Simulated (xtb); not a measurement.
# BSiNH2ClF (SMILES F[Si]1(Cl)BN1) at GFN1-xTB

Aim: the energy change on altering one bond length of BSiNH2ClF at GFN1-xTB, from 2 runs. 

Program for the calculation: xtb 6.7.1.

19 further runs of the same task are left out: 19 set aside as unsound or not needed.

### Step 1. Starting point

The species is BSiNH2ClF (7 atoms), meant as a singlet with charge 0. SMILES: `F[Si]1(Cl)BN1`. Geometry: relaxed at PBE0-D4/def2-TZVP.

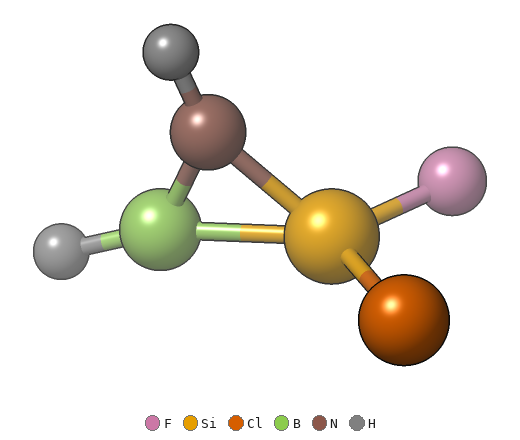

The structure, seen from a chosen angle (fluorine pink, silicon amber, chlorine orange, boron green, nitrogen brown, hydrogen grey).

### Step 2. Energy and forces at GFN1-xTB

The input, in.coord:

```
$coord angs
    -0.4122000    -2.1792000    -0.2103000  F
    -0.0036000    -0.7825000     0.4280000  Si
     1.4488000    -1.2403000     1.7796000  Cl
    -0.7713000     0.9073000     0.0396000  B
     0.3475000     0.4755000    -0.6868000  N
    -1.4549000     1.8768000     0.0331000  H
     0.9069000     0.8744000    -1.4289000  H
$end
```

Command:

```
$ xtb in.coord --gfn 1 --json --grad | tee run.log
```

Output:

```text
* xtb version 6.7.1
[...]
          :  # basis functions                  36          :
[...]
          :  # electrons                        28          :
[...]
          :  Hamiltonian                  GFN1-xTB          :
[...]
          :  net charge                          0          :
          :  unpaired electrons                  0          :
[...]
   *** convergence criteria satisfied after 11 iterations ***
[...]
         ::                     SUMMARY                     ::
         :::::::::::::::::::::::::::::::::::::::::::::::::::::
         :: total energy             -17.054429022157 Eh    ::
         :: gradient norm              0.070378671952 Eh/a0 ::
         :: HOMO-LUMO gap              4.082575007307 eV    ::
         ::.................................................::
         :: SCC energy               -17.169440711299 Eh    ::
         :: -> electrostatic           0.026345801092 Eh    ::
         :: repulsion energy           0.117365999749 Eh    ::
         :: dispersion energy         -0.002354310608 Eh    ::
         :: halogen bond corr.         0.000000000000 Eh    ::
         :: add. restraining           0.000000000000 Eh    ::
         :: total charge              -0.000000000000 e     ::
         :::::::::::::::::::::::::::::::::::::::::::::::::::::
[...]
        14        2.0000           -0.3885711             -10.5736 (HOMO)
        15                         -0.2385392              -6.4910 (LUMO)
[...]
     #   Z sym  total        # sym  WBO       # sym  WBO       # sym  WBO
 ---------------------------------------------------------------------------
     1   9 F    1.310 --     2 Si   1.233
     2  14 Si   4.787 --     3 Cl   1.336     1 F    1.233     5 N    1.130
                             4 B    1.033
     3  17 Cl   1.453 --     2 Si   1.336
     4   5 B    3.374 --     5 N    1.307     2 Si   1.033     6 H    0.939
     5   7 N    3.423 --     4 B    1.307     2 Si   1.130     7 H    0.919
     6   1 H    0.997 --     4 B    0.939
     7   1 H    0.958 --     5 N    0.919
 ---------------------------------------------------------------------------
[...]
          | TOTAL ENERGY              -17.054429022157 Eh   |
          | GRADIENT NORM               0.070378671952 Eh/α |
          | HOMO-LUMO GAP               4.082575007307 eV   |
           -------------------------------------------------
[...]
```

Standard error:

```text
normal termination of xtb
```

It took 0.034 s on 1 thread of Intel Xeon Platinum 8375C at 2.90GHz (Ice Lake), shared host.

### Step 3. The distorted shape, same level

The input, coord:

```
$coord
     -1.307527961794     -4.495015943602      0.303807489604  f
     -0.535385867272     -1.855635465338      1.510019674952  si
      2.209252356134     -2.720752085191      4.064173504997  cl
     -1.986128613147      1.337623740055      0.776050048148  b
      0.128096975084      0.521639999442     -0.596647008780  n
     -3.277945391942      3.169713217880      0.763766828338  h
      1.713792622423      1.652376523373     -2.700229659478  h
$end
```

Command:

```
$ xtb coord --json -c 0 --grad --gfn 1 --parallel 1 | tee coord.out
```

Output:

```text
* xtb version 6.7.1
[...]
          :  # basis functions                  36          :
[...]
          :  # electrons                        28          :
[...]
          :  Hamiltonian                  GFN1-xTB          :
[...]
          :  net charge                          0          :
          :  unpaired electrons                  0          :
[...]
   *** convergence criteria satisfied after 11 iterations ***
[...]
         ::                     SUMMARY                     ::
         :::::::::::::::::::::::::::::::::::::::::::::::::::::
         :: total energy             -16.981350071457 Eh    ::
         :: gradient norm              0.150049786079 Eh/a0 ::
         :: HOMO-LUMO gap              4.156591790902 eV    ::
         ::.................................................::
         :: SCC energy               -17.077910592227 Eh    ::
         :: -> electrostatic           0.025062601251 Eh    ::
         :: repulsion energy           0.099127439881 Eh    ::
         :: dispersion energy         -0.002566919111 Eh    ::
         :: halogen bond corr.         0.000000000000 Eh    ::
         :: add. restraining           0.000000000000 Eh    ::
         :: total charge               0.000000000000 e     ::
         :::::::::::::::::::::::::::::::::::::::::::::::::::::
[...]
        14        2.0000           -0.3926510             -10.6846 (HOMO)
        15                         -0.2398991              -6.5280 (LUMO)
[...]
     #   Z sym  total        # sym  WBO       # sym  WBO       # sym  WBO
 ---------------------------------------------------------------------------
     1   9 f    1.314 --     2 si   1.234
     2  14 si   4.824 --     3 cl   1.342     1 f    1.234     5 n    1.143
                             4 b    0.975     7 h    0.103
     3  17 cl   1.463 --     2 si   1.342
     4   5 b    3.387 --     5 n    1.340     2 si   0.975     6 h    0.940
     5   7 n    3.380 --     4 b    1.340     2 si   1.143     7 h    0.826
     6   1 h    0.997 --     4 b    0.940
     7   1 h    0.990 --     5 n    0.826     2 si   0.103
 ---------------------------------------------------------------------------
[...]
          | TOTAL ENERGY              -16.981350071457 Eh   |
          | GRADIENT NORM               0.150049786079 Eh/α |
          | HOMO-LUMO GAP               4.156591790902 eV   |
           -------------------------------------------------
[...]
```

Standard error:

```text
normal termination of xtb
```

Wall time 0.034 s (1 thread of Intel Xeon Platinum 8375C at 2.90GHz (Ice Lake), shared host).

### Step 4. Outcome

Level: GFN1-xTB.

| quantity | value |
| --- | --- |
| first shape: total energy | -17.05443 Eh |
| first shape: dipole moment | 2.18 D |
| first shape: HOMO energy | -10.57 eV |
| first shape: LUMO energy | -6.49 eV |
| first shape: HOMO–LUMO gap | 4.08 eV |
| first shape: dispersion energy | -6.18 kJ/mol |
| first shape: largest force on an atom | 2.561 eV/Å |
| distorted shape: total energy | -16.98135 Eh |
| distorted shape: dipole moment | 1.29 D |
| distorted shape: HOMO energy | -10.68 eV |
| distorted shape: LUMO energy | -6.53 eV |
| distorted shape: HOMO–LUMO gap | 4.16 eV |
| distorted shape: dispersion energy | -6.74 kJ/mol |
| distorted shape: largest force on an atom | 5.803 eV/Å |
| energy change with the N5–H7 bond stretched from 1.011 to 1.517 Å | 1.989 eV |

In words: With the N5–H7 bond stretched from 1.011 to 1.517 Å the energy rises by 1.99 eV (192 kJ/mol). The first shape isn't relaxed at this level, so the change isn't measured from a minimum. The largest force (first shape) is 2.56 eV/Å: the shape isn't a stationary point for this species at this level. Mulliken charges (distorted shape) run from -0.33 on N5 to +0.43 on Si2.
